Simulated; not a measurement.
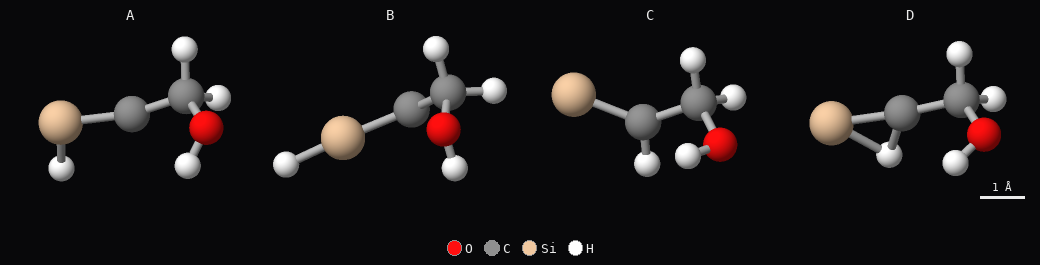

4 geometries from one relaxation of C2H4OSi, in shuffled order. The picture is a ball-and-stick view, seen at a tilt.

Method: RKS PBE0-D4/def2-TZVP. Set-up: force threshold 0.005 eV/Å; at most 200 steps.

Order the frames from highest to lowest energy.

Answer. B, A, D, C. They are steps 0, 7, 16, 33, at +2.417 eV, +1.388 eV, +0.669 eV relative to the last. The energy falls by 2.417 eV in 31 accepted moves (33 points after the start). Largest force component: 2.7 eV/Å at the start, 0.0011 eV/Å at the end. The line search rejected the trial steps at points 22, 26 of the run. An H atom moves most after the best rigid fit: 2.31 Å. By element the largest moves are H 2.31 Å, Si 1.23 Å, C 0.81 Å, O 0.64 Å. Some distances before and after: C–H 3.144 → 1.100 Å, H–Si 1.456 → 2.354 Å, C–C 1.507 → 1.497 Å, C–Si 1.700 → 1.708 Å. New bonds form, among them: C–H (3.14 → 1.10 Å). Bonds break, among them: H–Si (1.46 → 2.35 Å). Among the angles between lasting bonds that change: C–C–Si 127.1° → 134.6°, O–C–H 104.8° → 110.6°, O–C–H 109.4° → 105.5°. Groups turn about C–O by about 105°, C–C by about 80°.

Time and hardware: the PBE0-D4/def2-TZVP relaxation behind this (8 atoms in its input) took 82 s (wall time) on 2 threads of Arm Neoverse V2. Launch command: `dft run in.yaml --threads 2 --pin off --events-out ev --progress --plain --max-ram 4352MiB`. The host was shared, and the program was a development build.
